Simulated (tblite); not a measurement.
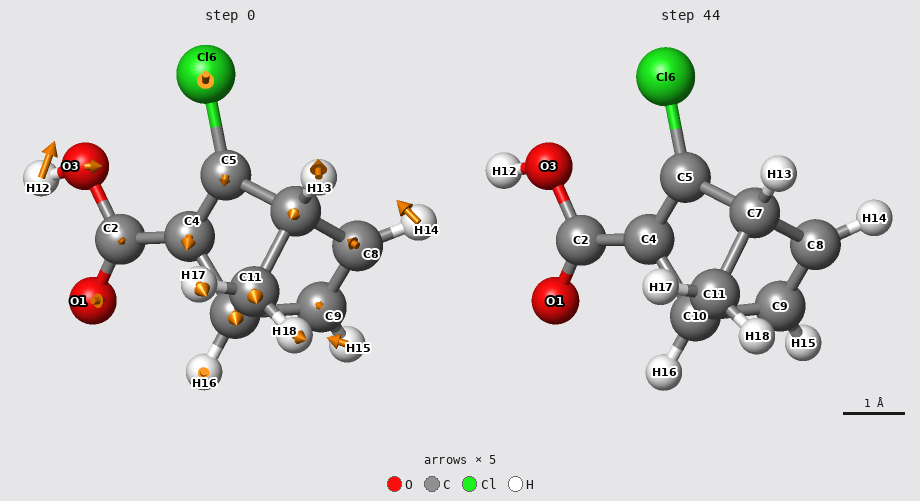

The structure of C8H7ClO2 before (left) and after (right) a relaxation, at one scale. The orange arrows give the displacements, magnified 5 times.

A ball-and-stick model, seen at a tilt.

Method: tblite, GFN2-xTB geometry optimisation, gas phase. 

Q: Summarise the run.

A: The largest move after the best rigid fit is that of H12, 0.13 Å. By element the largest moves are H 0.13 Å, Cl 0.10 Å, C 0.07 Å, O 0.06 Å. Near-neighbour distances that change, for instance: C8–C9 1.341 → 1.324 Å, C11–H17 1.103 → 1.089 Å, C8–H14 1.087 → 1.073 Å, C7–H13 1.099 → 1.085 Å. Among the angles between lasting bonds that change: C11–C7–H13 113.5° → 119.0°, C2–O3–H12 104.4° → 109.7°, C11–C10–H16 113.9° → 119.0°. After 44 geometry steps the energy has fallen by 3.42 kcal/mol. The run took 0.34 s on 1 thread of Arm Neoverse V2, with other jobs on the host.
